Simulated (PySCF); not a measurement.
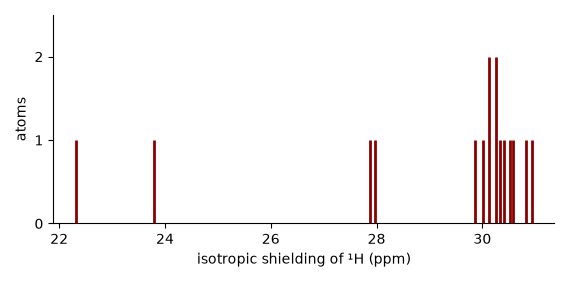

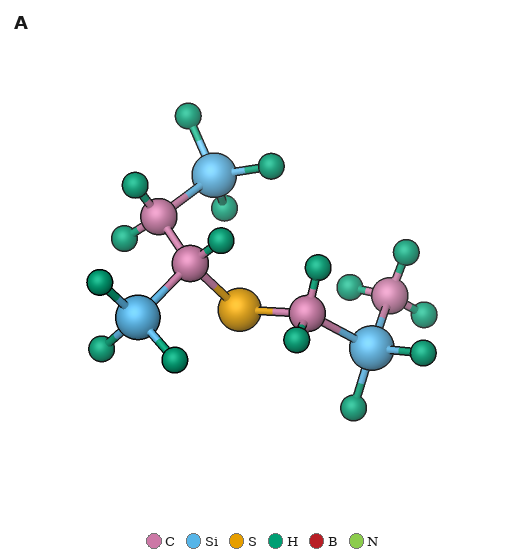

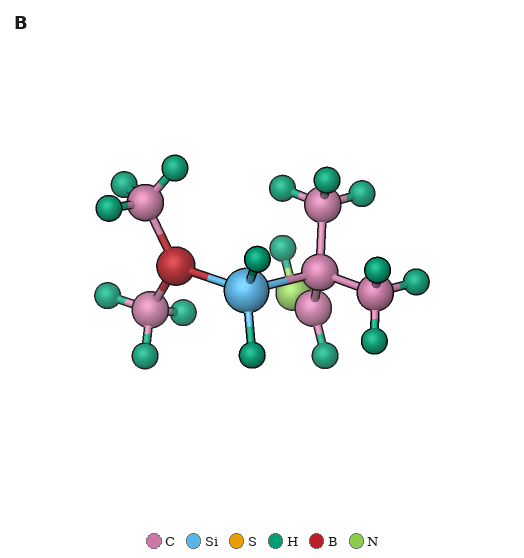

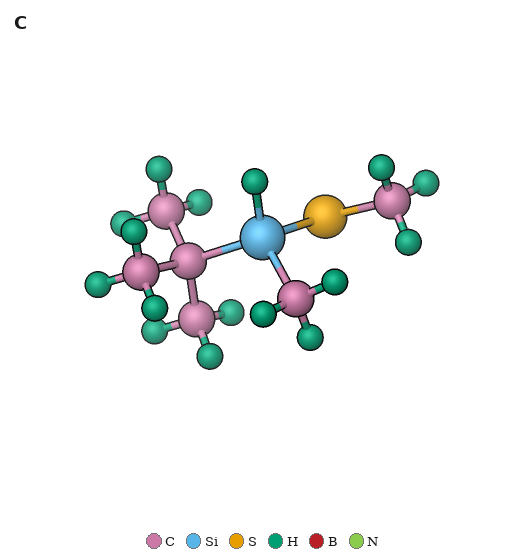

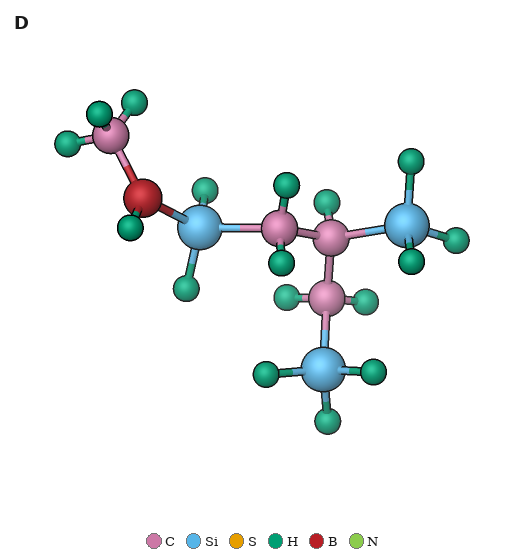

The sticks are computed shieldings of one of the molecules, for one fixed geometry (GFN2-xTB) with near-equal lines merged to their mean. Low shielding means a high chemical shift. Method: GIAO PBE0/pcSseg-1 NMR shielding, non-relativistic, gas phase (PySCF 2.14.0).

Match the spectrum to a structure.

Answer. B, `[H]/N=C\C(C)(C)[SiH2]B(C)C`. Its 16 H atoms give lines at 22.32, 23.80, 27.88, 27.97, 29.86, 30.01, 30.12 (2 atoms), 30.26 (2 atoms), 30.33, 30.41, 30.53, 30.58, 30.82, 30.93 ppm.

The geometry is semi-empirical. Around B, Si such bond lengths and angles can be off by a tenth of an ångström or more and by several degrees, and values that hang on the shape move with them.

Cost: 4 timed runs behind this (PBE0/pcSseg-1 NMR shielding; inputs of 24 to 25 atoms) took 92 s to 2.1 min of wall time each, on one thread of Arm Neoverse N1. The hosts were shared, so the times are rough.
